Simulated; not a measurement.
## Single-point calculation of Be

Be (slab, 5 atoms in the cell), computed with DFT, PBE, norm-conserving pseudopotentials, the program's default files, scalar-relativistic, no spin polarisation.

It belongs to a series of runs on one base structure; here: norm-conserving files. Figures and captions count atoms from 1; the log counts them from 0 in places.

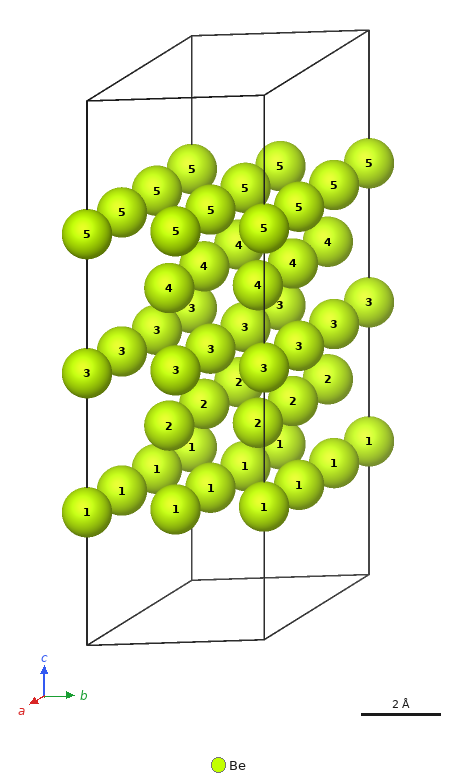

Fig. 1: The structure as given in the input (spheres-only view of the 3 × 2 repeat of the cell, with the vacuum cut short, seen slightly off an axis; atoms are numbered from 1 in the order of the input).

Input
```yaml
crystal:
  lattice:
    - [2.2613065234, 0.0, 0.0]
    - [-1.1306532617, 1.958348895, 0.0]
    - [0.0, 0.0, 23.138]
  atoms:
    - { symbol: Be, position: [0.0, 0.0, 0.3420461775] }
    - { symbol: Be, position: [0.3333333333, 0.6666666667, 0.4218759128] }
    - { symbol: Be, position: [0.0, 0.0, 0.5000000565] }
    - { symbol: Be, position: [0.3333333333, 0.6666666667, 0.5781239784] }
    - { symbol: Be, position: [0.0, 0.0, 0.6579538746] }
kpoints:
  mp_grid: { grid: [21, 21, 1] }
scf:
  occupations: { method: fermi_dirac, width: 0.05 }
hamiltonian:
  xc: pbe
  pseudopotentials: { kind: nc }
output:
  forces: true
  stress: true
  eigenvalues: true
efield:
  axis: 3
  amplitude: 0
  dipole_correction: true
```

Run on 2 threads of AMD EPYC (Zen 3), 64 GiB of memory available, shared host.

Launch command:
```bash
dft run input.yaml --threads 2 --pin off --max-ram 5120MiB --backend cpu --events-out ev --progress --plain --runs-dir out
```

Output
```
Engine: dft, x86_64-unknown-linux-gnu
Pseudopotentials: kind: nc
Pseudopotential: Be, nc, valence charge 4, recommended cutoff 1800 eV (normal), Be.nc.paw
Functional definition: PBE
  parameter kappa = 0.804
  parameter beta = 0.06672455060314922
  exchange = pbe_x(kappa = kappa, mu = beta*pi^2/3)
  correlation = pbe_c(beta = beta)
Crystal: 5 atoms, lattice volume = 102.465 Å³
Basis set: ecut = 1800 eV, 17783 PW (Γ), exchange–correlation on 64×64×648 points (8 copies of the dense FFT grid, shifted against one another)
Bands: 15, of which v1, the nominal top of the filled ones, is band 10 counted from 1 (9 counted from 0)
Symmetry: 6 space group operations
k-points: 48 of 441 (time reversal used)
Non-local potential: Be, projectors of the file, l = 0: 2, l = 1: 2
Initial density: superposition of atomic densities (neutral atoms: chi_scale 0, normalization atom)
Initial wavefunctions: pseudopotential atomic-orbital guess
Functional: x = pbe(κ = 0.804, μ = 0.2195149727645171), c = pbe(β = 0.06672455060314922)
SCF iter   1: F=—  HF=-1956.639353 eV  |F-HF|=—  |Δ(HF+E_count)|=         —  Δρ=2.71e-2  dr2=3.92e0  ethr=3.10e-3  p=0.000 e·Å  D=1.95e-13 V/Å  ΔV_dip=-0.00 eV  dr2_dipole=1.21e-6  V_vac-E_F(+/−)=9.10/9.10 eV  ⟨swp⟩=14.6  Hψ=8446  notcnv=0
efield: sawtooth ramp at fractional position 0.9500 (placed from the atoms, in the widest stretch of the axis that holds none; the zero of the levels goes with the place), width 0.1000; the density the first Hamiltonian is built on has a dipole p = 0.000 e·Å; the dipole correction subtracts the counter field D = 1.95e-13 V/Å, which shifts the + side's vacuum level by -0.00 eV against the − side's; the planar-averaged density in the ramp window peaks in size at 2.5e-9 e/Å³
preconditioner: auto → LDOS  [metal: Δε(μ)=0.065 eV  Ē_g=8.980 eV  σ=0.050 eV  W_gap=0.30  n_scr=14 (ndim 8)  ℏωp=11.6 eV  f_vac=0.499  D(μ)=1.00/eV (n_scr^D=8)  β→1.0]
SCF iter   2: F=—  HF=-1956.019799 eV  |F-HF|=—  |Δ(HF+E_count)|=   6.20e-1  Δρ=4.30e-3  dr2=9.24e-2  ethr=3.10e-3  p=0.000 e·Å  D=7.35e-5 V/Å  ΔV_dip=-0.00 eV  dr2_dipole=3.23e-7  V_vac-E_F(+/−)=5.87/5.87 eV  ⟨swp⟩=2.7  Hψ=1437  notcnv=0  defer=27
SCF iter   3: F=—  HF=-1956.009898 eV  |F-HF|=—  |Δ(HF+E_count)|=   9.90e-3  Δρ=9.00e-4  dr2=2.57e-3  ethr=4.62e-4  p=0.000 e·Å  D=1.79e-5 V/Å  ΔV_dip=-0.00 eV  dr2_dipole=3.46e-10  V_vac-E_F(+/−)=5.34/5.34 eV  ⟨swp⟩=2.8  Hψ=1146  notcnv=0  defer=27
SCF iter   4: F=—  HF=-1956.010086 eV  |F-HF|=—  |Δ(HF+E_count)|=   1.88e-4  Δρ=2.62e-4  dr2=1.51e-4  ethr=1.29e-5  p=0.000 e·Å  D=3.33e-6 V/Å  ΔV_dip=-0.00 eV  dr2_dipole=2.28e-10  V_vac-E_F(+/−)=5.41/5.41 eV  ⟨swp⟩=2.9  Hψ=1226  notcnv=0  defer=27
SCF iter   5: F=—  HF=-1956.010061 eV  |F-HF|=—  |Δ(HF+E_count)|=   2.52e-5  Δρ=3.99e-5  dr2=2.73e-6  ethr=7.55e-7  p=0.000 e·Å  D=7.59e-7 V/Å  ΔV_dip=-0.00 eV  dr2_dipole=3.72e-11  V_vac-E_F(+/−)=5.38/5.38 eV  ⟨swp⟩=2.2  Hψ=984  notcnv=0  defer=27
SCF iter   6: F=—  HF=-1956.010172 eV  |F-HF|=—  |Δ(HF+E_count)|=   1.12e-4  Δρ=7.38e-6  dr2=4.98e-7  ethr=5.00e-10  p=-0.000 e·Å  D=-8.87e-8 V/Å  ΔV_dip=0.00 eV  dr2_dipole=6.09e-13  V_vac-E_F(+/−)=5.37/5.37 eV  ⟨swp⟩=16.9  Hψ=5538  notcnv=0
SCF iter   7: F=-1956.010172 eV  HF=-1956.010172 eV  |F-HF|=1.02e-8  |Δ(HF+E_count)|=   1.61e-8  Δρ=1.33e-6  dr2=1.20e-8  ethr=5.00e-10  p=0.000 e·Å  D=1.47e-8 V/Å  ΔV_dip=-0.00 eV  dr2_dipole=9.73e-14  V_vac-E_F(+/−)=5.37/5.37 eV  ⟨swp⟩=7.3  Hψ=2680  notcnv=0
SCF 1 converged in 7 iterations: F = -1956.010172 eV  dr2 = 1.20e-8
```

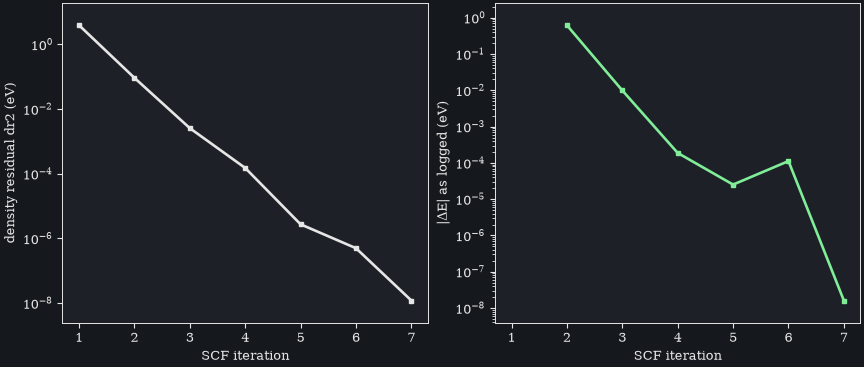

Fig. 2: Convergence of the self-consistent field: density residual dr2 and size of the energy change against the SCF iteration. The residual falls at every step.

```
SCF converged after 7 iterations
Free energy (F): -1956.010172 eV
Harris-Foulkes:  -1956.010172 eV  (|F-HF|=1.02e-8)
Internal energy: -1955.996682 eV  (E = F + TS)
E sigma→0 (E₀):  -1956.003427 eV
Entropy (-TS):   -0.013490 eV (-2.698 meV/atom)
Fermi energy:    -0.145239 eV
Dipole field:    D = 0.000001 V/Å  (p = 0.000000 e·Å, saw-weighted, corrected)
Work function:   Φ+ = 5.3738 eV   Φ− = 5.3739 eV
Levels:          The Fermi level and band energies are counted from a zero that moves with the ramp; work functions are not
--- Per-component energies (eV) ---
  E_band       = -1034.501962
  E_kinetic    = 1486.639708
  E_local      = -12831.029233  (includes V_loc(G=0)·N_el)
  E_nonlocal   = -1491.487632
  E_hartree    = 6134.458412
  E_xc         = -362.950517
  E_vxc        = -467.551594  (∫ρ·V_xc dr)
  E_efield     = 0.000000  (sawtooth field / dipole correction)
  E_vefield    = 0.000000  (∫n·V_field dr)
  E_ewald      = 5108.372580
  E_smearing   = -0.013490  (= −TS)
  E_closure    = 0.000000  (closes the sum)
  Σ components = -1956.010172   (vs F -1956.010172, Δ=0.00e0)
--- Forces (eV/Å), atoms counted from 1 ---
  atom   1  Be     0.00000000     0.00000000    -0.00195304
  atom   2  Be     0.00000000    -0.00000000    -0.00716214
  atom   3  Be     0.00000000     0.00000000    -0.00001922
  atom   4  Be     0.00000000    -0.00000000     0.00719194
  atom   5  Be     0.00000000     0.00000000     0.00194215
  max |Σ_I F_I| component: 3.03e-7 eV/Å
--- Stress (GPa, compression-positive) ---
       -2.748486      -0.000000       0.000000
       -0.000000      -2.748486       0.000000
        0.000000       0.000000       0.062621
  P = ⅓ Tr σ = -1.8115 GPa (-18.115 kbar)
--- Band table (eV; the first three rows and the last of 48) ---
  k-point 0: bands = ["-99.5249", "-99.4378", "-99.4369", "-99.3400", "-99.3400", "-10.4623", "-9.4242", "-7.9945", "-6.1282", "-3.1414", "-2.4330", "2.9378", "4.4822", "4.9800", "6.0810"]
  k-point 1: bands = ["-99.5246", "-99.4375", "-99.4366", "-99.3397", "-99.3397", "-10.3966", "-9.3578", "-7.9269", "-6.0578", "-3.0724", "-2.3516", "2.9823", "4.5586", "5.0635", "6.1643"]
  k-point 2: bands = ["-99.5236", "-99.4366", "-99.4358", "-99.3388", "-99.3388", "-10.1994", "-9.1586", "-7.7244", "-5.8471", "-2.8668", "-2.1075", "3.1133", "4.7854", "5.3140", "6.4139"]
  k-point 47: bands = ["-99.5082", "-99.4218", "-99.4218", "-99.3248", "-99.3248", "-1.4529", "-0.5748", "-0.4299", "-0.3674", "-0.2137", "0.8562", "0.8579", "1.4367", "3.5006", "5.7395"]
```

Key numbers

```tsv
quantity	value
outcome	converged
electrons treated	20
free energy	−1956.0102 eV
Fermi energy	−0.145 eV
largest force (length of the vector)	0.007 eV/Å
wall time	26 s (CPU time 52 s)
peak memory	0.84 GiB
```
